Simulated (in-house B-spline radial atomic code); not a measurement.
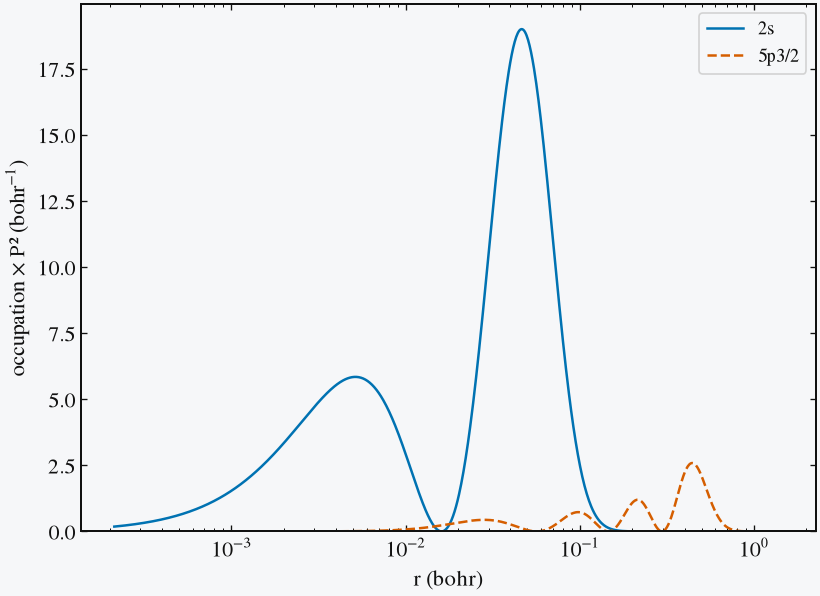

System: the plutonium ion Pu⁸²⁺, configuration [He] 2s1 2p6 3s2 5p1 (open shells shared over both j by 2j + 1). All numbers are computed, not measured: Dirac-Hartree-Fock, average of configuration, Fermi nucleus, basis-set limit (an in-house B-spline radial code).

```
Z = 94
electrons = 12.0
configuration = [He] 2s1 2p6 3s2 5p1
hamiltonian = dirac
method = hf
spin_polarised = False
nucleus = fermi
rms_radius = 5.8948
mass_number = 244
atomic_mass = 244.064204401
speed_of_light = 137.035999084
```

The plot shows the radial probability densities P² (large components) of 2s and 5p3/2, each times its occupation.

> Describe it and give its main numbers.

2s: outer maximum at 0.0466 bohr, ⟨r⟩ = 0.0539 bohr, 1 node, eigenvalue −31.56 keV; 5p3/2: outer maximum at 0.441 bohr, ⟨r⟩ = 0.415 bohr, 3 nodes, eigenvalue −3958 eV.

Timing: the run behind this took 0.24 s on one thread (processor not recorded).
